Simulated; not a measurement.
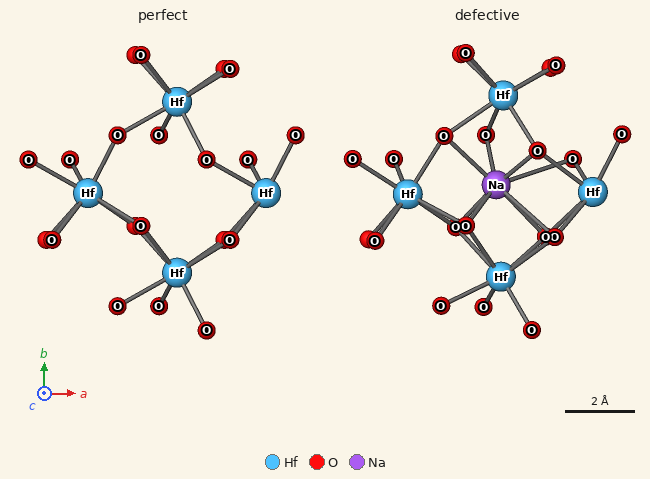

Left: perfect HfO2. Right: the same region with one point defect, after relaxing the atoms in a supercell of 96 sites. Style: ball-and-stick. Shown: the atoms within 4.6 Å of one point, in a slice 3.4 Å thick across the line of sight, along the c axis.

Method: DFT, PBEsol, PAW, plane waves. Set-up: plane-wave cutoff 420 eV; k-point mesh 1 × 1 × 1; mesh shifted by (0.25, 0.25, 0.25); collinear spin. Fermi-Dirac smearing of 0.01 eV. The axes drawn are those of the host's conventional cell.

Question: Which defect is it?

Answer: An extra sodium atom is put between the host's atoms (an interstitial).

The charge state of the cell is 0.

Question: What does the relaxation do around it?

Answer: The Na atom starts with 4 O at 1.85 to 1.87 Å, 1 Hf at 1.92 Å around its place and ends with 6 O at 1.97 to 2.34 Å. Of the host's atoms, an oxygen atom moves furthest from its site, by 0.40 Å. The Na atom itself moves 0.58 Å from where it was put. The cell's net moment is 0.91 μB.

The PBEsol relaxation behind this (97 atoms in its input) took 11 s (wall time) on one NVIDIA GB200 GPU, with 8 threads of Arm Neoverse V2. The machine was shared, and the program was a development build.
